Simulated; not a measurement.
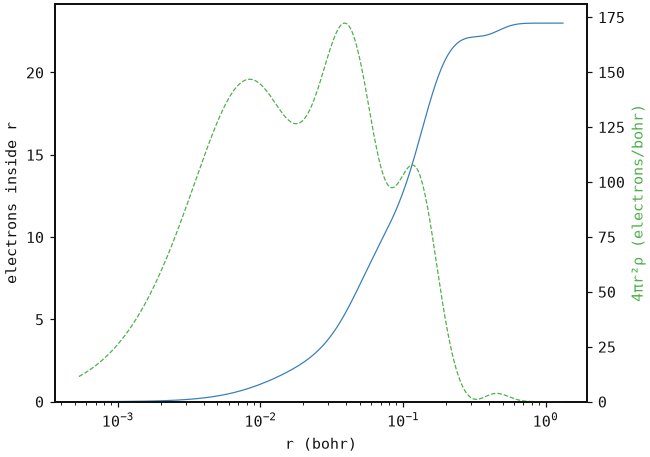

The plutonium ion Pu⁷¹⁺; electrons: [Ar] 3d4 5s1 (3d3/2: 4). Computed with the in-house radial solver: Dirac Kohn-Sham, LDA (Slater exchange, Perdew-Wang correlation), spin-unpolarised, spherical densities, point nucleus.

```
Z 94
configuration [Ar] 3d4 5s1
relativity Dirac
functional lda,pw
spin unpolarised
j_filling energy
nucleus point
c 137.035999084
```

The plot shows the number of electrons inside radius r (solid) and the radial density 4πr²ρ (dashed).

### Read the plot.

The count levels off at 23 electrons. Half of them lie within 0.0879 bohr, 90 % within 0.196 bohr and 99 % within 0.534 bohr. The radial density has minima at 0.0178, 0.0838 and 0.327 bohr, where the count stands at 2.1, 11.1 and 22.2; these part the shells that the density resolves.

Time and hardware: the run behind this took 0.06 s (wall time) on one thread (processor not recorded).
